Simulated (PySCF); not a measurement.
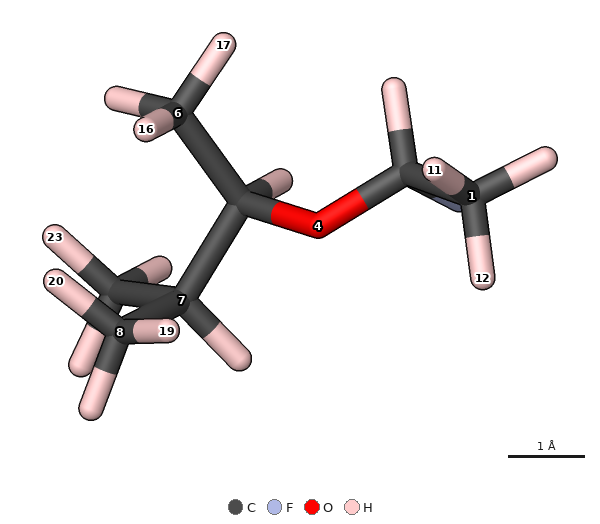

Fig. 1: The input geometry (stick view, seen at a tilt; atoms are numbered from 1 in the order of the input). Bond lengths as drawn: C–C 1.52 to 1.54 Å, C–F 1.40 Å, C–H 1.09 to 1.11 Å and C–O 1.36 to 1.44 Å.

Run report: C7H15FO, NMR shielding calculation

The run: NMR shielding calculation of C7H15FO. Method and program: GIAO PBE0/6-31G* NMR shielding, non-relativistic, gas phase (PySCF 2.14.0).

The geometry comes from this level: GFN2-xTB. Figures and captions count atoms from 1; the log counts them from 0 in places.

Input file:
```
{"job": {"xc": "PBE0", "basis": "6-31G*", "kind": "nmr", "pop": false}, "charge": 0, "multiplicity": 1}
C      3.178403    -0.127855    -1.256681
C      2.250262     0.044339    -0.068427
F      2.526994     1.274544     0.536710
O      0.952162     0.026691    -0.489945
C     -0.050909     0.006952     0.538711
C     -0.322191    -1.429021     0.981841
C     -1.279353     0.735863    -0.035577
C     -1.929841    -0.045414    -1.173942
C     -2.298055     1.063428     1.052672
H      4.209644    -0.015664    -0.935135
H      3.029372    -1.112702    -1.687420
H      2.943979     0.629102    -1.999812
H      2.459510    -0.695434     0.725706
H      0.316909     0.588366     1.395927
H     -1.133263    -1.451341     1.702788
H     -0.582232    -2.041847     0.123878
H      0.562201    -1.854241     1.451831
H     -0.896989     1.676623    -0.445951
H     -1.174094    -0.351093    -1.891851
H     -2.441778    -0.927545    -0.797632
H     -2.660336     0.580054    -1.681586
H     -1.832775     1.612485     1.868075
H     -2.744481     0.157296     1.455111
H     -3.094873     1.676176     0.638265
```

The first line tells a small driver script what to run in PySCF; the rest is the geometry in Å.

Run as:
```bash
OMP_NUM_THREADS=1 python <driver script> task.json out
```

Output:
```
coarse grid: 19080 points
cycle   1  E = -450.2567786207  dE =  8.664e-01  |g| = 8.103e-01  |ddm| = 4.095e+00
cycle   2  E = -450.1831183022  dE =  7.366e-02  |g| = 1.051e+00  |ddm| = 1.530e+00
cycle   3  E = -450.3892587879  dE = -2.061e-01  |g| = 9.043e-02  |ddm| = 8.889e-01
cycle   4  E = -450.3908037897  dE = -1.545e-03  |g| = 3.168e-02  |ddm| = 8.864e-02
cycle   5  E = -450.3910211605  dE = -2.174e-04  |g| = 7.728e-03  |ddm| = 3.198e-02
cycle   6  E = -450.3910318196  dE = -1.066e-05  |g| = 3.011e-03  |ddm| = 9.492e-03
cycle   7  E = -450.3910335007  dE = -1.681e-06  |g| = 5.070e-04  |ddm| = 2.717e-03
final grid: 181848 points
cycle   8  E = -450.3289338049  dE = -5.803e-05  |g| = 1.299e-02  |ddm| = 3.481e-02
cycle   9  E = -450.3289144930  dE =  1.931e-05  |g| = 1.661e-02  |ddm| = 2.488e-02
cycle  10  E = -450.3289732406  dE = -5.875e-05  |g| = 1.430e-03  |ddm| = 1.333e-02
cycle  11  E = -450.3289736538  dE = -4.132e-07  |g| = 2.846e-04  |ddm| = 1.548e-03
cycle  12  E = -450.3289736673  dE = -1.350e-08  |g| = 1.200e-04  |ddm| = 3.382e-04
cycle  13  E = -450.3289736697  dE = -2.377e-09  |g| = 3.286e-05  |ddm| = 1.140e-04
cycle  14  E = -450.3289736699  dE = -1.860e-10  |g| = 7.369e-06  |ddm| = 3.497e-05
```

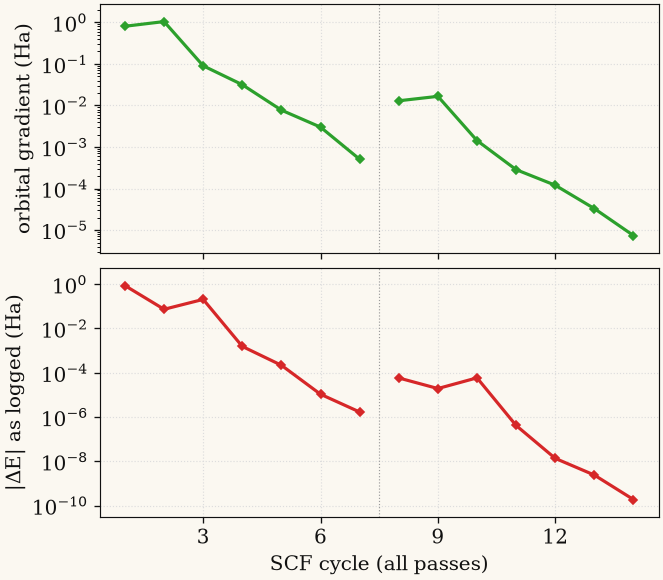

Fig. 2: Convergence of the self-consistent field: orbital gradient and size of the energy change against the SCF cycle. The dotted line marks the change from a coarse to the final integration grid. The first 7 cycles use a coarse grid, the final grid takes over at cycle 8, and the field converges after 14 cycles in all.

```
converged SCF energy = -450.3289736699

GIAO shielding tensors (ppm)
atom      isotropic    diamagn.    paramagn.     s11        s22        s33       span
  0 C      173.411     251.375     -77.964    156.420    167.646    196.166     39.746
  1 C       92.057     236.120    -144.063     64.609     94.247    117.314     52.705
  2 F      334.088     472.898    -138.810    238.740    380.370    383.155    144.415
  3 O      229.521     396.173    -166.652    199.328    240.653    248.583     49.255
  4 C      122.311     240.322    -118.011     91.633    114.437    160.864     69.231
  5 C      184.332     251.539     -67.207    169.880    187.620    195.495     25.614
  6 C      161.898     241.304     -79.407    149.682    162.680    173.330     23.648
  7 C      180.254     249.597     -69.343    172.487    174.021    194.254     21.767
  8 C      175.727     248.466     -72.739    161.712    169.530    195.940     34.228
  9 H       31.097      28.526       2.572     27.203     28.902     37.187      9.984
 10 H       31.365      30.119       1.246     27.323     30.223     36.549      9.226
 11 H       30.901      30.143       0.758     27.506     29.915     35.283      7.778
 12 H       26.465      29.938      -3.473     23.673     27.237     28.487      4.814
 13 H       28.124      32.122      -3.998     24.398     29.577     30.396      5.998
 14 H       31.605      32.089      -0.484     26.247     31.081     37.486     11.239
 15 H       31.447      32.453      -1.006     27.534     30.787     36.020      8.485
 16 H       31.145      31.755      -0.611     26.184     30.483     36.766     10.582
 17 H       30.149      31.829      -1.680     26.696     29.128     34.624      7.928
 18 H       30.899      31.582      -0.683     25.483     30.854     36.360     10.877
 19 H       31.685      31.926      -0.241     27.967     30.635     36.453      8.486
 20 H       31.507      31.054       0.453     27.318     28.995     38.207     10.889
 21 H       31.403      30.479       0.924     26.851     29.428     37.929     11.078
 22 H       31.662      31.146       0.516     27.769     30.840     36.376      8.607
 23 H       31.264      30.144       1.120     26.935     28.947     37.910     10.975
```

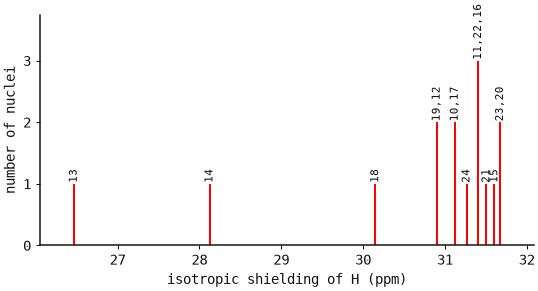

Fig. 3: Isotropic shieldings of the hydrogen nuclei in this fixed geometry, labelled by atom number; shielding grows to the right, so chemical shift grows to the left. The least shielded is H13 (26.5 ppm), the most shielded H20 (31.7 ppm).

Summary:

```tsv
quantity	value
outcome	converged
total energy	−450.328974 hartree
HOMO	−7.75 eV
LUMO	2.51 eV
dipole moment	1.39 D
isotropic shielding, C	92.1 to 184.3 ppm
isotropic shielding, F	334.1 ppm
isotropic shielding, O	229.5 ppm
isotropic shielding, H	26.5 to 31.7 ppm
hardware	1 CPU thread, shared host
wall time	26 s
peak memory	0.87 GiB
```

Hardware used: one thread of Arm Neoverse V1. The machine was shared with other jobs.
